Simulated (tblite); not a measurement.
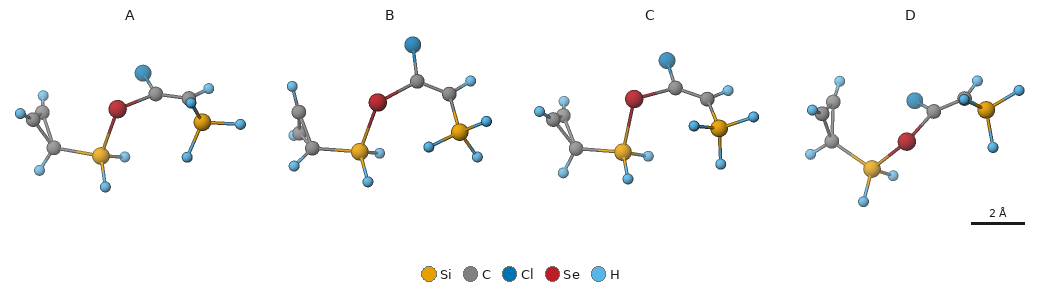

4 geometries from one relaxation of C₅H₉ClSeSi₂, in shuffled order. A ball-and-stick model, seen at a tilt.

Computed with GFN2-xTB geometry optimisation, gas phase (tblite 0.8.0). 

Q: Order the frames from highest to lowest energy.

A: B, C, A, D. They are steps 0, 111, 190, 277, at +0.610 eV, +0.090 eV, +0.052 eV relative to the last. The atom that moves furthest after the best rigid fit is an H atom (2.51 Å). By element the largest moves are H 2.51 Å, Cl 2.39 Å, Se 1.54 Å, C 1.44 Å, Si 0.99 Å. Near-neighbour distances that change, for instance: Cl–Si 4.654 → 3.262 Å, C–Si 1.844 → 1.890 Å, Se–Si 3.355 → 3.398 Å, C–C 1.331 → 1.293 Å. Bond angles that change, for instance: C–Se–Si 111.7° → 101.4°, C–C–H 151.3° → 143.2°, Se–Si–H 108.7° → 101.5°. Among other motions, torsion angles change about C–Se by about 80°, C–Si by about 60°, C–Si by about 55°. The energy falls by 0.610 eV in 277 geometry steps. Cost: 6 s on 1 thread of Arm Neoverse N1, with other jobs on the host.
